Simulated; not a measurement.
## A hypothetical structure for CsNi

Starting from a made-up structure for CsNi, the aim is the relaxed cell, its shortest contacts and, where a second run follows, its electronic structure.

Program: an electronic-structure code. Level of theory: DFT, PBEsol, plane-wave PAW, files of the set soft_1, scalar-relativistic, ferromagnetic start, cell and ions relaxed at zero pressure; PAW set soft_1. Results are calculated unless marked as measured.

## (1) The structure

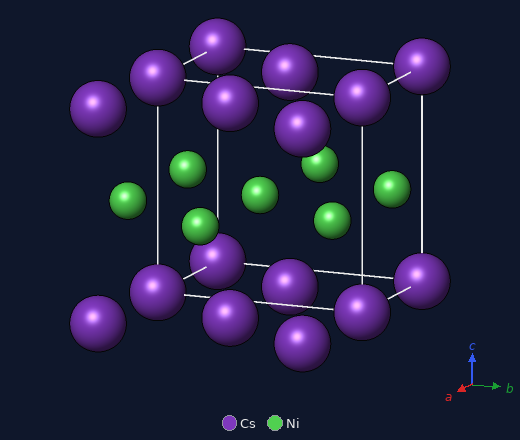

The cell as given, slightly off an axis (caesium purple, nickel green). 2×1×1 cells are drawn. This picture shows the conventional cell, with its axes. Some periodic images of atoms are drawn too.

As a file:

```cif
data_structure
_symmetry_space_group_name_H-M 'Cmmm'
_symmetry_Int_Tables_number 65
_cell_length_a 4.4040
_cell_length_b 6.5140
_cell_length_c 6.4470
_cell_angle_alpha 90.000
_cell_angle_beta 90.000
_cell_angle_gamma 90.000
_cell_volume 184.95
loop_
_atom_site_label
_atom_site_type_symbol
_atom_site_symmetry_multiplicity
_atom_site_Wyckoff_symbol
_atom_site_fract_x
_atom_site_fract_y
_atom_site_fract_z
_atom_site_occupancy
Cs1 Cs 2 a 0.00000 0.00000 0.00000 1
Ni1 Ni 2 c 0.50000 0.00000 0.50000 1
```

## (2) Relaxing cell and atoms

The guessed cell has no reason to be at equilibrium. It is relaxed with the atoms, within the space group of the guess.

Contents of input.yaml:

```yaml
crystal:
  lattice:
    - [2.202, -3.257, 0.0]
    - [2.202, 3.257, 0.0]
    - [0.0, 0.0, 6.447]
  atoms:
    - { symbol: Cs, position: [0.0, 0.0, 0.0] }
    - { symbol: Ni, position: [0.5, 0.5, 0.5], spin: 1.0 }
magnetization:
  spin_polarized: true
kpoints:
  mp_grid: { grid: [7, 7, 4] }
scf:
  occupations: { method: fermi_dirac, width: 0.05 }
hamiltonian:
  xc: pbesol
  pseudopotentials: { kind: paw, paw: { folder: soft_1 }, xc_functional: pbe }
relax:
  f_tol: 0.015
  max_steps: 70
  cell: {}
output:
  forces: true
  stress: true
```

Run with:

```
dft run input.yaml --threads 4 --pin off --max-ram 8192MiB --backend cpu --events-out ev --progress --plain --runs-dir out
```

Numbers of over 12 decimals in the logs are rounded to 6 here.

The log of the run:

```text
Engine: dft, x86_64-unknown-linux-gnu
Pseudopotentials: kind: paw
Pseudopotential: Cs, paw, valence charge 9, recommended cutoff 420 eV (normal), soft_1/Cs.paw
Pseudopotential: Ni, paw, valence charge 18, recommended cutoff 420 eV (normal), soft_1/Ni.paw
Functional definition: PBEsol
  exchange = pbesol_x
  correlation = pbesol_c
Crystal: 2 atoms, lattice volume = 92.475 Å³
Basis set: ecut = 420 eV, 1821 PW (Γ), exchange–correlation on 54×54×90 points (8 copies of the dense FFT grid, shifted against one another)
Bands: 18, of which v1, the nominal top of the filled ones, is band 14 counted from 1 (13 counted from 0)
Symmetry: 8 space group operations
Space group: Cmmm (ITA 65), of the structure as read, at distance tolerance 4.5e-5 Å
Magnetic group: BNS 65.481 (UNI 579), of the structure as read, at distance tolerance 4.5e-5 Å
k-points: 48 of 196
Non-local potential: Cs, projectors of the file, l = 0: 3, l = 1: 2, l = 2: 2, l = 3: 2
Non-local potential: Ni, projectors of the file, l = 0: 3, l = 1: 2, l = 2: 3, l = 3: 1
PAW form: soft (Blöchl's): semilocal exchange-correlation on the pseudo side does not see the compensation charge
PAW frozen core: Cs, regenerated for the run's functional, and the local potential with it (the file was generated under x = pbe(κ = 0.804, μ = 0.219515), c = pbe(β = 0.066725))
PAW frozen core: Ni, regenerated for the run's functional, and the local potential with it (the file was generated under x = pbe(κ = 0.804, μ = 0.219515), c = pbe(β = 0.066725))
PAW one-centre angular grid: Cs, 194 points (default); XC on 64 Gauss nodes
PAW one-centre angular grid: Ni, 590 points (default); XC on 64 Gauss nodes
Initial density: superposition of atomic densities (chi_scale 0.1, normalization cell, long waves kept (reshape's long-wave potential 0.02 eV rms))
Starting moments: Σ|m| = 1 μB on 1 of 2 sites
Initial wavefunctions: pseudopotential atomic-orbital guess
Functional: x = pbesol(κ = 0.804, μ = 0.123457), c = pbesol(β = 0.046)
SCF iter   1: F=—  HF=-11387.755383 eV  |F-HF|=—  |Δ(HF+E_count)|=         —  Δρ=5.00e-2 (↑1.49e-2 ↓5.00e-2)  dr2=4.89e0  dr2_m=3.04e-1  M=1.272 μB ∫|m|=1.424 μB  β_m=0.30  ethr=3.10e-3  ⟨swp⟩=6.0  Hψ=9254  notcnv=0
Mixer restart at iter 1: flushing history
preconditioner: auto → Kerker (q_TF=auto, 2.222 Å⁻¹)  [metal: Δε(μ)=0.002 eV  Ē_g=5.973 eV  σ=0.050 eV  W_gap=0.01  n_scr=22 (ndim 8)  ℏωp=15.9 eV  f_vac=0.001  D(μ)=9.17/eV (n_scr^D=110)]
spin=Collinear: Kerker preconditioning applied to the charge; magnetization (m = ρ↑ − ρ↓) channel mixes plain (no charge-response kernel on spin).
SCF iter   2: F=—  HF=-11386.791683 eV  |F-HF|=—  |Δ(HF+E_count)|=   9.64e-1  Δρ=2.26e-2 (↑2.26e-2 ↓1.10e-2)  dr2=5.82e-1  dr2_m=9.10e-2  M=1.172 μB ∫|m|=1.352 μB  β_m=0.29  ethr=3.10e-3  ⟨swp⟩=2.2  Hψ=3514  notcnv=0
SCF iter   3: F=—  HF=-11387.057643 eV  |F-HF|=—  |Δ(HF+E_count)|=   2.66e-1  Δρ=1.17e-2 (↑1.17e-2 ↓8.71e-3)  dr2=3.00e-1  dr2_m=4.71e-2  M=1.148 μB ∫|m|=1.362 μB  β_m=0.52  ethr=2.16e-3  ⟨swp⟩=2.0  Hψ=3298  notcnv=0
SCF iter   4: F=—  HF=-11387.500913 eV  |F-HF|=—  |Δ(HF+E_count)|=   4.43e-1  Δρ=1.49e-2 (↑4.97e-3 ↓1.49e-2)  dr2=2.69e-1  dr2_m=2.27e-2  M=1.041 μB ∫|m|=1.227 μB  β_m=0.76  ethr=1.11e-3  ⟨swp⟩=2.1  Hψ=2677  notcnv=0
SCF iter   5: F=—  HF=-11387.668746 eV  |F-HF|=—  |Δ(HF+E_count)|=         —  Δρ=1.29e-2 (↑1.35e-3 ↓1.29e-2)  dr2=3.09e-2  dr2_m=3.70e-2  M=1.051 μB ∫|m|=1.213 μB  β_m=1.00  ethr=9.96e-4  ⟨swp⟩=2.0  Hψ=2771  notcnv=0
Mixer restart at iter 5: flushing history
SCF iter   6: F=—  HF=-11387.659855 eV  |F-HF|=—  |Δ(HF+E_count)|=   8.89e-3  Δρ=1.07e-2 (↑9.00e-4 ↓1.07e-2)  dr2=9.70e-2  dr2_m=2.34e-2  M=0.957 μB ∫|m|=1.103 μB  β_m=0.76  ethr=1.85e-4  ⟨swp⟩=2.2  Hψ=3388  notcnv=0
SCF iter   7: F=—  HF=-11387.718480 eV  |F-HF|=—  |Δ(HF+E_count)|=   5.86e-2  Δρ=9.90e-3 (↑9.90e-3 ↓8.84e-3)  dr2=1.64e-1  dr2_m=4.89e-4  M=0.969 μB ∫|m|=1.136 μB  β_m=0.55  ethr=1.85e-4  ⟨swp⟩=2.9  Hψ=3894  notcnv=0
SCF iter   8: F=—  HF=-11387.675180 eV  |F-HF|=—  |Δ(HF+E_count)|=   4.33e-2  Δρ=5.30e-3 (↑6.52e-4 ↓5.30e-3)  dr2=2.23e-2  dr2_m=7.03e-3  M=0.928 μB ∫|m|=1.080 μB  β_m=0.38  ethr=1.85e-4  ⟨swp⟩=2.1  Hψ=4026  notcnv=0
SCF iter   9: F=—  HF=-11387.676925 eV  |F-HF|=—  |Δ(HF+E_count)|=   1.74e-3  Δρ=1.52e-3 (↑1.52e-3 ↓1.03e-3)  dr2=8.58e-4  dr2_m=1.14e-3  M=0.924 μB ∫|m|=1.080 μB  β_m=0.72  ethr=8.25e-5  ⟨swp⟩=2.0  Hψ=2725  notcnv=0
SCF iter  10: F=—  HF=-11387.676878 eV  |F-HF|=—  |Δ(HF+E_count)|=   4.68e-5  Δρ=4.08e-4 (↑4.03e-4 ↓4.08e-4)  dr2=1.09e-4  dr2_m=1.18e-4  M=0.915 μB ∫|m|=1.072 μB  β_m=0.71  ethr=3.18e-6  ⟨swp⟩=2.0  Hψ=2600  notcnv=0
SCF iter  11: F=—  HF=-11387.676901 eV  |F-HF|=—  |Δ(HF+E_count)|=   2.30e-5  Δρ=2.18e-4 (↑3.13e-5 ↓2.18e-4)  dr2=4.16e-5  dr2_m=1.01e-5  M=0.911 μB ∫|m|=1.068 μB  β_m=0.85  ethr=4.05e-7  ⟨swp⟩=2.0  Hψ=2267  notcnv=0
SCF iter  12: F=—  HF=-11387.676910 eV  |F-HF|=—  |Δ(HF+E_count)|=   9.28e-6  Δρ=2.03e-5 (↑1.75e-5 ↓2.03e-5)  dr2=9.08e-7  dr2_m=2.31e-7  M=0.910 μB ∫|m|=1.068 μB  β_m=0.91  ethr=1.54e-7  ⟨swp⟩=2.0  Hψ=2505  notcnv=0
[...]
relax step   3: F+E_penalty+E_count = -11388.01242266 eV  Δ(F+E_penalty+E_count) = -1.646e-1 eV  max|allowed force component| = 1.272e-29 eV/Å  Δτ_max = 0.0000 Å  P = -2.594 GPa  Ω = 81.538 Å³  energy of the carried Pulay correction = +6.367e-4 eV  (10 SCF iters, dr2 threshold 2.00e-7 eV, accepted)
relax step   4: F+E_penalty+E_count = -11388.20468113 eV  Δ(F+E_penalty+E_count) = -1.923e-1 eV  max|allowed force component| = 6.311e-30 eV/Å  Δτ_max = 0.0000 Å  P = -2.378 GPa  Ω = 71.124 Å³  energy of the carried Pulay correction = +1.374e-3 eV  (11 SCF iters, dr2 threshold 2.00e-7 eV, accepted)
relax step   5: F+E_penalty+E_count = -11388.33736895 eV  Δ(F+E_penalty+E_count) = -1.327e-1 eV  max|allowed force component| = 1.282e-29 eV/Å  Δτ_max = 0.0000 Å  P = -1.444 GPa  Ω = 62.528 Å³  energy of the carried Pulay correction = +2.055e-3 eV  (12 SCF iters, dr2 threshold 2.00e-7 eV, accepted)
relax step   6: F+E_penalty+E_count = -11388.39880393 eV  Δ(F+E_penalty+E_count) = -6.143e-2 eV  max|allowed force component| = 1.282e-29 eV/Å  Δτ_max = 0.0000 Å  P = -0.156 GPa  Ω = 58.750 Å³  energy of the carried Pulay correction = +2.365e-3 eV  (11 SCF iters, dr2 threshold 2.00e-7 eV, accepted)
relax step   7: F+E_penalty+E_count = -11388.41678248 eV  Δ(F+E_penalty+E_count) = -1.798e-2 eV  max|allowed force component| = 5.167e-29 eV/Å  Δτ_max = 0.0000 Å  P = -0.146 GPa  Ω = 59.555 Å³  energy of the carried Pulay correction = +2.288e-3 eV  (9 SCF iters, dr2 threshold 2.00e-7 eV, accepted)
relax step   8: F+E_penalty+E_count = -11388.42989886 eV  Δ(F+E_penalty+E_count) = -1.312e-2 eV  max|allowed force component| = 3.944e-31 eV/Å  Δτ_max = 0.0000 Å  P = +0.001 GPa  Ω = 59.203 Å³  energy of the carried Pulay correction = +2.320e-3 eV  (8 SCF iters, dr2 threshold 2.00e-7 eV, accepted)
relax step   9: F+E_penalty+E_count = -11388.43129899 eV  Δ(F+E_penalty+E_count) = -1.400e-3 eV  max|allowed force component| = 2.514e-29 eV/Å  Δτ_max = 0.0000 Å  P = +0.003 GPa  Ω = 58.766 Å³  energy of the carried Pulay correction = +2.369e-3 eV  (11 SCF iters, dr2 threshold 1.63e-7 eV, accepted)
relax step  10: F+E_penalty+E_count = -11388.43137471 eV  Δ(F+E_penalty+E_count) = -7.571e-5 eV  max|allowed force component| = 2.514e-29 eV/Å  Δτ_max = 0.0000 Å  P = +0.003 GPa  Ω = 58.819 Å³  energy of the carried Pulay correction = +2.362e-3 eV  (9 SCF iters, dr2 threshold 1.18e-8 eV, accepted)
relax step  11: F+E_penalty+E_count = -11388.43065375 eV  Δ(F+E_penalty+E_count) = +7.210e-4 eV  max|allowed force component| = 2.514e-29 eV/Å  Δτ_max = 0.0000 Å  P = +0.032 GPa  Ω = 58.819 Å³  stress off target by 1.22e-1 GPa  SCF on the basis re-selected at this cell (its energy is not comparable with the rows above)  (17 SCF iters)
relax step  12: F+E_penalty+E_count = -11388.43086234 eV  Δ(F+E_penalty+E_count) = -2.086e-4 eV  max|allowed force component| = 2.524e-29 eV/Å  Δτ_max = 0.0000 Å  P = +0.010 GPa  Ω = 58.991 Å³  energy of the carried Pulay correction = -1.560e-5 eV  (9 SCF iters, dr2 threshold 3.70e-8 eV, accepted)
relax step  13: F+E_penalty+E_count = -11388.43087011 eV  Δ(F+E_penalty+E_count) = -7.771e-6 eV  max|allowed force component| = 1.272e-29 eV/Å  Δτ_max = 0.0000 Å  P = -0.000 GPa  Ω = 59.060 Å³  energy of the carried Pulay correction = -2.184e-5 eV  (12 SCF iters, accepted)
relax step  14: F+E_penalty+E_count = -11388.43088503 eV  Δ(F+E_penalty+E_count) = -1.491e-5 eV  max|allowed force component| = 1.252e-29 eV/Å  Δτ_max = 0.0000 Å  P = -0.000 GPa  Ω = 59.060 Å³  stress off target by 1.35e-3 GPa  SCF on the basis re-selected at this cell (its energy is not comparable with the rows above)  (9 SCF iters)
basis re-selected at this cell: Δ(F+E_penalty+E_count) = -1.491e-5 eV, ΔP = -0.000 GPa vs the last step (what re-selecting the basis moved, of the pressure what is left beyond the Pulay correction that the steps carried, after the strain that the cell walked since its last selection, with what the two solves' SCF thresholds leave and, on support functions, any second-order correction that the steps lacked; it is no m [...]
SCF converged after 9 iterations
Magnetization: 0.6059 μB (13.8030 up, 13.1970 down)
Absolute magnetization: 0.7115 μB (∫|ρ↑−ρ↓|, with the PAW one-centre terms)
Spin contamination: 0.0264 ħ² per cell (⟨S²⟩ above its minimum at these occupations)
Per-site moments (μB) at R_I (Å): [(-0.012326, 1.425758), (0.651425, 1.425758)]
Free energy (F): -11388.430885 eV
Harris-Foulkes:  -11388.430885 eV  (|F-HF|=0.00e0)
Internal energy: -11388.391978 eV  (E = F + TS)
E sigma→0 (E₀):  -11388.411432 eV
Entropy (-TS):   -0.038907 eV (-19.453 meV/atom)
Fermi energy:    8.086928 eV
--- Per-component energies (eV) ---
  E_band       = -462.674800
  E_kinetic    = 485.253665
  E_local      = -4648.792561  (includes V_loc(G=0)·N_el)
  E_nonlocal   = -83.139345
  E_hartree    = 2343.464995
  E_xc         = -287.374053
  E_vxc        = -279.100636  (∫ρ·V_xc dr)
  E_paw        = -6609.400426  (= ΣΔE_a)
  E_vpaw       = -623.826792  (= ΣTr[D̂ρ^β])
  E_aug_tail   = 0.000878  (compensation charges beyond the density's cutoff)
  E_ewald      = -2588.746585
  E_core_change = 0.341453  (= ΣΔE_core)
  E_smearing   = -0.038907  (= −TS)
  E_closure    = -0.000000  (closes the sum)
  Σ components = -11388.430885   (vs F -11388.430885, Δ=0.00e0)
--- Forces (eV/Å), atoms counted from 1 ---
  atom   1  Cs    -0.00000000     0.00000000     0.00000000
  atom   2  Ni    -0.00000000     0.00000000     0.00000000
  max |Σ_I F_I| component: 2.54e-29 eV/Å
--- Stress (GPa, compression-positive) ---
       -0.001349       0.000000       0.000000
        0.000000       0.000921      -0.000000
        0.000000      -0.000000      -0.000480
  P = ⅓ Tr σ = -0.0003 GPa (-0.003 kbar)
--- Relaxed structure (12 steps of the walk, 12 accepted, 2 SCFs on fresh bases) ---
  F+E_penalty+E_count = -11388.43088503 eV   max|allowed force component| = 1.252e-29 eV/Å   (the final SCF, on the basis selected at the relaxed cell)
  cell:  # Å, volume = 59.0602 Å³
    - [2.472498, -2.471946, 0]
    - [2.472498, 2.471946, 0]
    - [0, 0, 4.831592]
  atoms:
    - { symbol: Cs, position: [0, 0, 0] }
    - { symbol: Ni, position: [0.5, 0.5, 0.5] }
```

It took 14 s on 4 threads of AMD EPYC 9B45 (Zen 5), shared host; peak memory 0.55 GiB; 51 s of CPU time.

The steps of the relaxation:

| step | energy less that of the first step (eV) | largest force component (eV/Å) | pressure (GPa) | volume (Å³) |
| --- | --- | --- | --- | --- |
| 1 | 0.0000 | 0.0000 | -2.65 | 92.47 |
| 2 | -0.1709 | 0.0000 | -2.66 | 87.42 |
| 3 | -0.3355 | 0.0000 | -2.59 | 81.54 |
| 4 | -0.5278 | 0.0000 | -2.38 | 71.12 |
| 5 | -0.6605 | 0.0000 | -1.44 | 62.53 |
| 6 | -0.7219 | 0.0000 | -0.16 | 58.75 |
| 7 | -0.7399 | 0.0000 | -0.15 | 59.56 |
| 8 | -0.7530 | 0.0000 | 0.00 | 59.20 |
| 9 | -0.7544 | 0.0000 | 0.00 | 58.77 |
| 10 | -0.7545 | 0.0000 | 0.00 | 58.82 |
| 11* | -0.7537 | 0.0000 | 0.03 | 58.82 |
| 12 | -0.7540 | 0.0000 | 0.01 | 58.99 |
| 13 | -0.7540 | 0.0000 | 0.00 | 59.06 |
| 14* | -0.7540 | 0.0000 | 0.00 | 59.06 |

Relaxation steps marked * repeat the geometry before them on a plane-wave basis chosen anew for their cell, so energy and pressure can jump there.

Forces are held to the 8 operations that the run works with; a distortion that breaks them can't arise in this run.

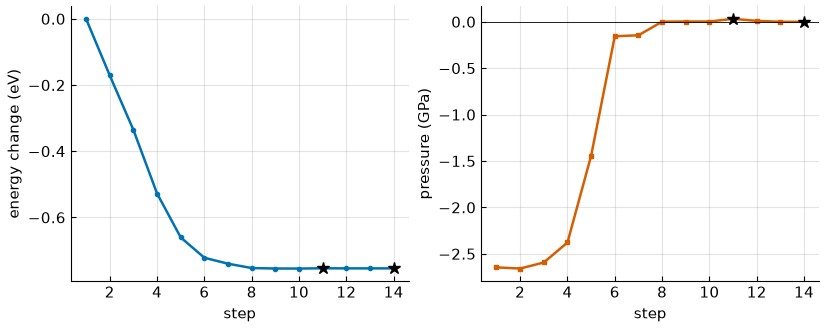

Energy and pressure along the relaxation. Stars mark steps on a basis chosen anew.

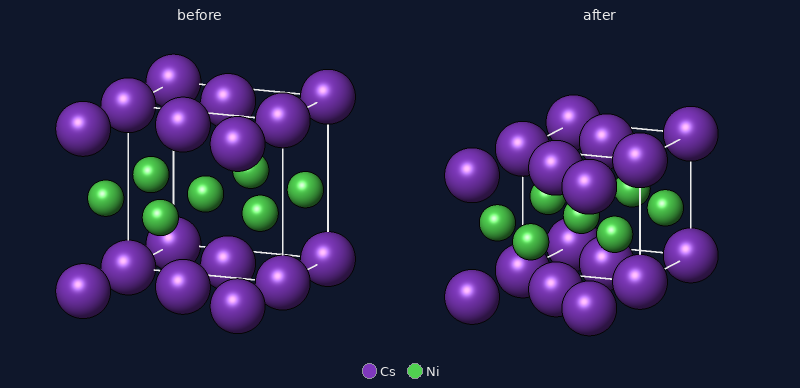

The structure before and after the relaxation, drawn at the same scale.

| cell as run | before | after | change |
| --- | --- | --- | --- |
| a (Å) | 3.932 | 3.496 | -11.1 % |
| b (Å) | 3.932 | 3.496 | -11.1 % |
| c (Å) | 6.447 | 4.832 | -25.1 % |
| γ (°) | 111.88 | 89.99 | -19.6 % |
| volume (Å³/atom) | 46.24 | 29.53 | -36.1 % |

Final coordinates:

```
Cs Ni
1.0
     2.47250   -2.47195    0.00000
     2.47250    2.47195    0.00000
     0.00000    0.00000    4.83159
Cs Ni
1 1
Direct
  0.00000 0.00000 0.00000
  0.50000 0.50000 0.50000
```

Numbers from this step:

```yaml
free_energy: -11388.4309 eV
energy_at_zero_smearing: -11388.4114 eV
smearing_term_ts: 0.03891 eV
fermi_energy: 8.087 eV
magnetization: 0.6059 μB
absolute_magnetization: 0.7115 μB
site_moments: -0.01233, 0.6514 μB
electrons: 27
symmetry_operations: 8
pressure: -3.03e-4 GPa
```

Site moment by atom:

| atom | site moment (μB) |
| --- | --- |
| Cs1 | -0.012 |
| Ni2 | 0.651 |

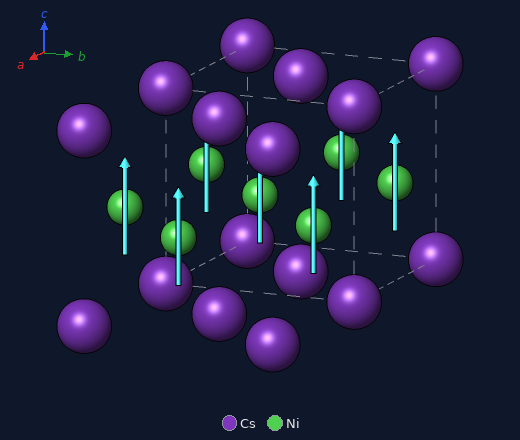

Site moment as arrows, the longest 0.651 μB. Up and down stand for the sign. Arrows give size and sign along the axis of quantisation, drawn up and down the page. 2×1×1 conventional cells are drawn. Some periodic images of atoms are drawn too.

The shortest distance of each pair, which need not be the same contact before and after:

| pair | guess (Å) | relaxed (Å) |
| --- | --- | --- |
| Cs–Ni | 3.904 | 3.456 |
| Cs–Cs | 3.932 | 3.496 |
| Ni–Ni | 3.932 | 3.496 |

The relaxation ends with a pressure of 0.00 GPa.

## (3) What came out

| Quantity | Value |
| --- | --- |
| space group, relaxed | P4/mmm |
| conventional cell | a = 3.496, b = 3.496, c = 4.832 Å; α = 90.0°, β = 90.0°, γ = 90.0° |
| volume per atom | 29.53 Å³ (guess 46.24) |
| total moment | 0.61 μB in the cell of 2 atoms |

**Reading.** CsNi relaxes to P4/mmm with a = 3.496, b = 3.496 and c = 4.832 Å. The guessed volume was 57 % too large. The symmetry rose from Cmmm to P4/mmm, so the distortion of the structure type doesn't survive with these elements. The input starts from parallel moments, and no other start was typed. Mesh and cutoff weren't tested. A vector of the cell changed its length by 25 %, so the starting arrangement is largely lost and the mesh was laid for another shape. Spin-orbit coupling is left out, which can matter for elements this heavy. No dispersion term is used, so weakly bound directions may come out too long. Nothing here tests whether the compound is stable against decomposition.

[Logs are printed without paths, hosts, clocks, repeated set-up lines and the standing remarks that a program may print on its own settings, such as how far it seeks lower states.]

[Hosts, paths, dates, database ids (printed as entryN), source tags and the programs' standing remarks are cut or masked in the printed files.]
